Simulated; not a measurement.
# Gate voltage at the highest density: IrCl3 monolayer

A layer charged from two gates alike needs a voltage that grows with the carrier density; the slope is e over the total capacitance.

Set-up. Plane waves with PAW datasets (the program's set soft_2), PBE-D3(BJ); isolated slab, charged sheets 4 Å from the outer atoms behind model barriers, atoms held, Fermi-Dirac smearing of 0.02585 eV. The voltage is that of the gates (their mean) against the layer's Fermi level, from the uncharged case, which has a gap of 2.08 eV.

| run | added electrons (10¹³ per cm²) | gate voltage (V) |
| --- | --- | --- |
| run 1 | −1.00 | −1.26 |
| run 2 | −2.00 | −1.58 |
| run 3 | −4.00 | −2.19 |
| run 4 | −7.00 | −3.10 |
| run 5 | −11.00 | ? |

**Question.** What value belongs in the row marked “?”, and how far can the other rows tell?

A least-squares line through the 4 rows shown has slope 0.3060 and intercept −0.9615; no row lies more than 0.01 V off it. The capacitance is 1.602/0.3060 = 5.24 µF/cm², against 4.43 µF/cm² for plates 4 Å apart in vacuum on both sides; it is the larger, as where the added charge has its centre outside the outer atoms (not examined here). The intercept is mostly the shift of the Fermi level from inside the gap to the band edge. At −11.00 it gives 0.3060 × (−11.00) + (−0.9615) = −4.33 V, beyond the rows fitted. Rounding and scatter of the rows alone allow about ±0.019 V there.

The run itself gives −4.31 V: a miss of +0.02 V, or 0.5 % of the value. The capacitance rises a little towards the highest density.

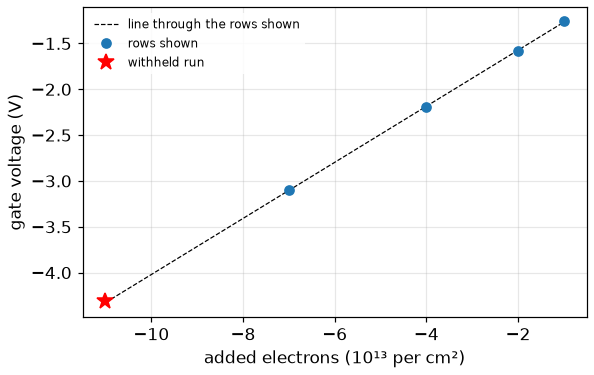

The fit and the withheld run.

Caveats: The gates are model sheets, not atoms, and low densities sample few k-points. Spin-orbit coupling is left out, which changes the bands of elements this heavy.

Measured cost of this study's runs, whether or not they are used above (PBE-D3(BJ), IrCl3, 8 atoms, cutoff 420 eV), all on 4 threads of Arm Neoverse V1, shared host:

| run | charge | k-mesh | wall time |
| --- | --- | --- | --- |
| cell relaxation | 0 | 6×6×1 | 50 s |
| SCF, bands and DOS | 0 | 30×30×1 | 4 min |
| SCF | +0.031854 | 30×30×1 | 3.5 min |
| SCF | +0.063706 | 30×30×1 | 3.4 min |
| SCF | +0.127414 | 30×30×1 | 3.3 min |
| SCF | +0.222974 | 30×30×1 | 3.4 min |
| SCF | +0.350386 | 30×30×1 | 3.6 min |
| SCF, bands and DOS | -0.063706 | 30×30×1 | 4.1 min |
| SCF, bands and DOS | -0.19112 | 30×30×1 | 4.3 min |
